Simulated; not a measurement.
# SbAs: the cost of one run

Computed with an electronic-structure code (DFT PBE+D3(BJ), scalar-relativistic, plane waves, PAW, unless a step's input says otherwise).

31 further runs of the same task are left out: 31 set aside as unsound or not needed.

### Step 1. The structure to begin with

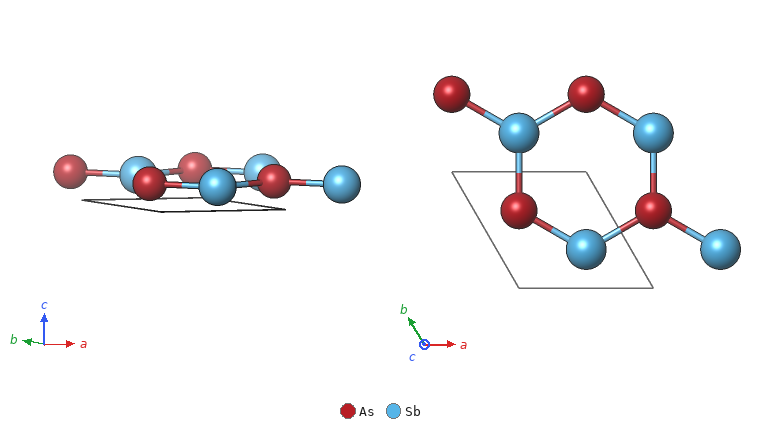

Start, viewed from the side (left, normal up) and from above (right); arsenic red, antimony blue; 2×2 surface cells, with atoms on the cell's edges repeated; the outline under the slab is one cell, and the vacuum is left out.

Structure file:

```
CELL_PARAMETERS angstrom
3.83000 0.00000 0.00000
-1.91500 3.31688 0.00000
0.00000 0.00000 28.00000
ATOMIC_POSITIONS crystal
As 0.33333 0.66667 0.50000
Sb 0.66667 0.33333 0.50000
```

This is the geometry of the first run shown, built on a cell relaxed beforehand with the same method.

### Step 2. What is varied

Atoms count from 1 in the order of the input.

The lattice constant and the buckling of a sheet are varied, nothing relaxed.

The axes are (1) lattice constant a of the sheet (both vectors scaled alike): 8 values from 3.585 to 4.015 Å; (2) buckling: height of As1 above Sb2: 8 values from 0.000 to 2.279 Å.

Nothing else is relaxed. Points are written as (first, second).

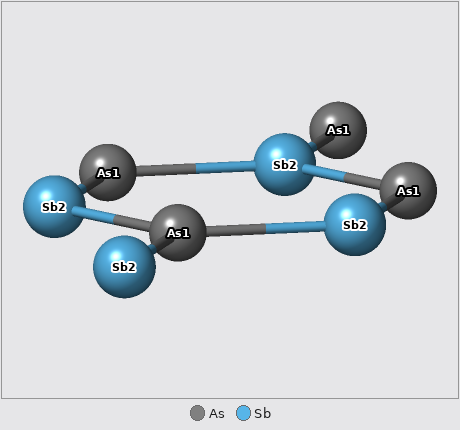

The geometry at (3.830 Å, 0.000 Å).

### Step 3. Grid point (3.830 Å, 0.000 Å)

Along c the cell is not periodic, so the sheet has no images above or below.

The input, input.yaml:

```yaml
crystal:
  lattice:
    - [3.83, 0.0, 0.0]
    - [-1.915, 3.3168772965, 0.0]
    - [0.0, 0.0, 28.0]
  atoms:
    - { symbol: As, position: [0.3333333333, 0.6666666667, 0.5] }
    - { symbol: Sb, position: [0.6666666667, 0.3333333333, 0.5] }
  periodic: [true, true, false]
basis:
  ecutwfc: 420
kpoints:
  mp_grid: { grid: [9, 9, 1] }
hamiltonian:
  xc: pbe
  dispersion: d3bj
scf:
  occupations: { method: gaussian, width: 0.02 }
output:
  forces: true
  stress: true
  eigenvalues: true
```

The run is started by

```sh
> dft run input.yaml --threads 1 --pin off --max-ram 3072MiB --backend cpu --events-out ev --progress --plain --runs-dir out
```

Q: Estimate wall time and peak memory on 1 thread of Intel Xeon Platinum 8375C at 2.90GHz (Ice Lake), shared host.

About 5.8 s, with a peak of 0.53 GiB.
